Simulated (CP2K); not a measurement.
# CH8BFSi2 (SMILES FB[SiH2]C[SiH3]): GFN1-xTB

What is the energy change on altering one bond length of CH8BFSi2 at GFN1-xTB? 

Program for the calculation: CP2K 2026.2.

3 further runs of the same task are left out: 3 set aside as unsound or not needed.

### Step 1. The molecule

The species is CH8BFSi2 (13 atoms), meant as a singlet with charge 0. SMILES: `FB[SiH2]C[SiH3]`. The coordinates come from a GFN2-xTB relaxation. This is one conformer, not always the lowest.

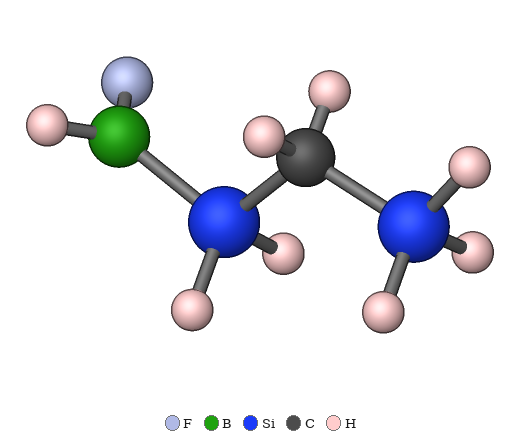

Viewed from a chosen angle; fluorine light blue, boron green, silicon blue, carbon dark grey, hydrogen pink.

### Step 2. Energy and gradient at GFN1-xTB

Contents of gas.inp:

```
&GLOBAL
 PROJECT_NAME gas
 RUN_TYPE ENERGY_FORCE
 PRINT_LEVEL MEDIUM
&END GLOBAL

&FORCE_EVAL
 METHOD QUICKSTEP
 &DFT
  &QS
   METHOD XTB
   EPS_DEFAULT 1.0E-10
   &XTB
    GFN_TYPE TBLITE
    &TBLITE
     METHOD GFN1
    &END TBLITE
    CHECK_ATOMIC_CHARGES F
   &END XTB
  &END QS
  ! cluster boundary conditions
  &POISSON
   PERIODIC NONE
   POISSON_SOLVER ANALYTIC
  &END POISSON
  ! self-consistent field
  &SCF
   SCF_GUESS ATOMIC
   EPS_SCF 1.0E-06
   MAX_SCF 150
   ADDED_MOS 4
   &DIAGONALIZATION
    ALGORITHM STANDARD
   &END DIAGONALIZATION
   &MIXING
    METHOD DIRECT_P_MIXING
    ALPHA 0.4
   &END MIXING
  &END SCF
  ! extra output
  &PRINT
   &MOMENTS
    PERIODIC F
    REFERENCE COM
    MAX_MOMENT 1
   &END MOMENTS
   &MO ON
    ENERGIES T
    OCCUPATION_NUMBERS T
    NDIGITS 6
    &EACH
     QS_SCF 0
    &END EACH
    ADD_LAST NUMERIC
   &END MO
   &HIRSHFELD OFF
   &END HIRSHFELD
  &END PRINT
 &END DFT
 &SUBSYS
  &CELL
   ABC 17.6 17.3 16.2
   PERIODIC NONE
  &END CELL
  &COORD
   UNIT bohr
   F     -5.5666985     2.3944909     2.6145306
   B     -3.4179287     3.3060759     1.7448219
   Si    -0.3446105     1.1899794     1.7875486
   C     -0.0686160    -0.5535386    -1.3684074
   Si     2.7335455    -2.7733432    -1.6857302
   H     -3.5990590     5.3731528     0.9227533
   H      2.0073238     2.6452575     2.1262065
   H     -0.3120316    -0.7386184     3.7957606
   H     -1.8014570    -1.6261660    -1.6859570
   H      0.0136249     0.8410982    -2.8855362
   H      2.6523062    -3.9917441    -4.1769561
   H      5.0875585    -1.3423670    -1.4583583
   H      2.6160802    -4.7242586     0.2693427
  &END COORD
  &TOPOLOGY
   &CENTER_COORDINATES
   &END CENTER_COORDINATES
  &END TOPOLOGY
 &END SUBSYS
 ! extra output
 &PRINT
  &FORCES ON
  &END FORCES
 &END PRINT
&END FORCE_EVAL
```

Started as:

```sh
$ OMP_NUM_THREADS=1 cp2k.psmp -i gas.inp > gas.out 2>&1
```

The log of the run, cut to the lines that bear on the results:

```text
CP2K| version string:                                       CP2K version 2026.2
[...]
 GLOBAL| Method name                                                        CP2K
[...]
 GLOBAL| Run type                                                   ENERGY_FORCE
[...]
                             - Atoms:                                         13
[...]
                             - Spherical basis functions:                     46
[...]
 Number of electrons:                                                         30
[...]
  *** SCF run converged in    12 steps ***
[...]
  Fermi energy:                                                -0.33819639233571
[...]
 TB_DIPOLE| Moment [Debye]          0.72035452       0.44075177      -0.84499408
 TB_DIPOLE| Derivative [a.u.]       0.00000000       0.00000000       0.00000000
[...]
 ENERGY| Total FORCE_EVAL ( QS ) energy [hartree]            -16.694098054923973
 FORCES| Atomic forces [hartree/bohr]
 FORCES|   Atom     x               y               z               |f|
 FORCES|      1 -2.00680192E-02 -7.29813902E-03  6.56890092E-03   2.23414120E-02
 FORCES|      2  1.88638811E-02  3.03786001E-03 -1.29212608E-03   1.91505664E-02
 FORCES|      3  1.10568448E-02 -8.72310986E-03  4.75640651E-03   1.48650551E-02
 FORCES|      4  5.41799237E-03 -2.68157917E-04  6.52232620E-03   8.48335365E-03
 FORCES|      5  2.07202761E-03 -2.40055211E-03 -1.46997292E-03   3.49524952E-03
 FORCES|      6 -4.49635359E-03  1.08944211E-02 -5.20825559E-03   1.28853224E-02
 FORCES|      7 -4.49713412E-03 -8.13829125E-04 -2.45469560E-04   4.57676615E-03
 FORCES|      8 -3.88394446E-04  3.05586643E-03 -2.16150741E-03   3.76314817E-03
 FORCES|      9 -7.15638475E-03 -3.37808916E-03 -2.23204145E-03   8.22236815E-03
 FORCES|     10 -9.76503684E-04  5.02842609E-03 -6.72133458E-03   8.45073766E-03
 FORCES|     11  1.03925353E-03  1.61346600E-03  4.39618894E-03   4.79685289E-03
 FORCES|     12 -2.17268681E-03 -2.83735966E-03 -1.85620393E-04   3.57849588E-03
 FORCES|     13  1.30547726E-03  2.08919724E-03 -2.72749459E-03   3.67535613E-03
[...]
```

Run time: 0.84 s. Hardware: 1 thread of Intel Xeon 6975P-C (Granite Rapids), shared host; peak memory 0.19 GiB.

### Step 3. The distorted shape at the same level

Contents of gas.inp:

```
&GLOBAL
   PROJECT gas
   RUN_TYPE ENERGY_FORCE
   PRINT_LEVEL MEDIUM
&END GLOBAL
&FORCE_EVAL
   METHOD QUICKSTEP
   &DFT
      CHARGE 0
      MULTIPLICITY 1
      &QS
         METHOD XTB
         EPS_DEFAULT 1.0E-10
         &XTB
            GFN_TYPE TBLITE
            &TBLITE
               METHOD GFN1
            &END TBLITE
            CHECK_ATOMIC_CHARGES F
         &END XTB
      &END QS
      ! cluster boundary conditions
      &POISSON
         PERIODIC NONE
         POISSON_SOLVER ANALYTIC
      &END POISSON
      ! self-consistent field
      &SCF
         SCF_GUESS ATOMIC
         EPS_SCF 1.0E-06
         MAX_SCF 150
         ADDED_MOS 4
         &DIAGONALIZATION
            ALGORITHM STANDARD
         &END DIAGONALIZATION
         &MIXING
            METHOD DIRECT_P_MIXING
            ALPHA 0.4
         &END MIXING
      &END SCF
      &PRINT
         &MOMENTS
            PERIODIC F
            REFERENCE COM
            MAX_MOMENT 1
         &END MOMENTS
         &MO ON
            ENERGIES T
            OCCUPATION_NUMBERS T
            NDIGITS 6
            &EACH
               QS_SCF 0
            &END EACH
            ADD_LAST NUMERIC
         &END MO
         &HIRSHFELD OFF
         &END HIRSHFELD
      &END PRINT
   &END DFT
   ! atoms, cell and kinds
   &SUBSYS
      &CELL
         ABC [angstrom] 17.8 17.5 16.2
         PERIODIC NONE
      &END CELL
      &COORD
         UNIT bohr
         F     -5.8469279     2.6164808     2.6462648
         B     -3.6981581     3.5280658     1.7765561
         Si    -0.6248398     1.4119693     1.8192828
         C     -0.3488453    -0.3315487    -1.3366732
         Si     2.7335455    -2.7733432    -1.6857302
         H     -3.8792884     5.5951427     0.9544874
         H      1.7270944     2.8672474     2.1579406
         H     -0.5922610    -0.5166284     3.8274948
         H     -2.0816864    -1.4041761    -1.6542228
         H     -0.2666045     1.0630881    -2.8538020
         H      2.6523062    -3.9917441    -4.1769561
         H      5.0875585    -1.3423670    -1.4583583
         H      2.6160802    -4.7242586     0.2693427
      &END COORD
      &TOPOLOGY
         &CENTER_COORDINATES
         &END CENTER_COORDINATES
      &END TOPOLOGY
   &END SUBSYS
   &PRINT
      &FORCES ON
      &END FORCES
   &END PRINT
&END FORCE_EVAL
```

Started as:

```sh
$ OMP_NUM_THREADS=1 cp2k.psmp gas.inp > gas.out
```

The log of the run, cut to the lines that bear on the results:

```text
CP2K| version string:                                       CP2K version 2026.2
[...]
 GLOBAL| Method name                                                        CP2K
[...]
 GLOBAL| Run type                                                   ENERGY_FORCE
[...]
                             - Atoms:                                         13
[...]
                             - Spherical basis functions:                     46
[...]
 Number of electrons:                                                         30
[...]
  *** SCF run converged in    12 steps ***
[...]
  Fermi energy:                                                -0.33461317365053
[...]
 TB_DIPOLE| Moment [Debye]          1.19102914      -0.01123115      -1.06299794
 TB_DIPOLE| Derivative [a.u.]       0.00000000       0.00000000       0.00000000
[...]
 ENERGY| Total FORCE_EVAL ( QS ) energy [hartree]            -16.686328152219652
 FORCES| Atomic forces [hartree/bohr]
 FORCES|   Atom     x               y               z               |f|
 FORCES|      1 -2.02177435E-02 -7.29547454E-03  6.66615700E-03   2.25037497E-02
 FORCES|      2  1.91612788E-02  2.78910143E-03 -1.52766628E-03   1.94233740E-02
 FORCES|      3  1.26540694E-02 -1.12091679E-02  1.95461499E-03   1.70173863E-02
 FORCES|      4  3.11006168E-02 -1.91591647E-02  6.66520814E-03   3.71314820E-02
 FORCES|      5 -2.59935162E-02  1.95095930E-02  1.04864520E-03   3.25174839E-02
 FORCES|      6 -4.48894141E-03  1.09390445E-02 -5.13774246E-03   1.28922336E-02
 FORCES|      7 -4.56395193E-03 -7.93703035E-04 -1.49593172E-04   4.63486783E-03
 FORCES|      8 -4.06971798E-04  3.15886045E-03 -2.11355265E-03   3.82245081E-03
 FORCES|      9 -3.95633452E-03 -5.25604250E-03 -2.71041132E-03   7.11511737E-03
 FORCES|     10  1.64892387E-03  2.38346779E-03 -6.82538710E-03   7.41523956E-03
 FORCES|     11 -7.43332197E-04  2.84261663E-03  4.26620654E-03   5.18010910E-03
 FORCES|     12 -3.70632491E-03 -1.24890471E-03  9.26062003E-05   3.91218395E-03
 FORCES|     13 -4.87772417E-04  3.33977364E-03 -2.22908508E-03   4.04485231E-03
[...]
```

Wall time 0.9 s (1 thread of Intel Xeon 6975P-C (Granite Rapids), shared host); peak memory 0.19 GiB.

### Step 4. Outcome

At GFN1-xTB:

| quantity | value |
| --- | --- |
| first shape: total energy | -16.69410 Eh |
| first shape: dipole moment (from atomic charges alone) | 1.19 D |
| first shape: HOMO energy | -11.37 eV |
| first shape: LUMO energy | -8.31 eV |
| first shape: HOMO–LUMO gap | 3.07 eV |
| first shape: largest force on an atom | 1.149 eV/Å |
| distorted shape: total energy | -16.68633 Eh |
| distorted shape: dipole moment (from atomic charges alone) | 1.60 D |
| distorted shape: HOMO energy | -11.26 eV |
| distorted shape: LUMO energy | -8.21 eV |
| distorted shape: HOMO–LUMO gap | 3.05 eV |
| distorted shape: largest force on an atom | 1.909 eV/Å |
| energy change with the C4–Si5 bond stretched from 1.899 to 2.089 Å | 0.211 eV |

What this shows: With the C4–Si5 bond stretched from 1.899 to 2.089 Å the energy rises by 0.21 eV (20.4 kJ/mol). The first shape isn't relaxed at this level, so the change isn't measured from a minimum. The largest force (first shape) is 1.15 eV/Å: the shape isn't a stationary point for this species at this level. The dipole (first shape) comes from point charges on the atoms alone, without atomic dipoles, so it is partial. The dipole (distorted shape) comes from point charges on the atoms alone, without atomic dipoles, so it is partial.
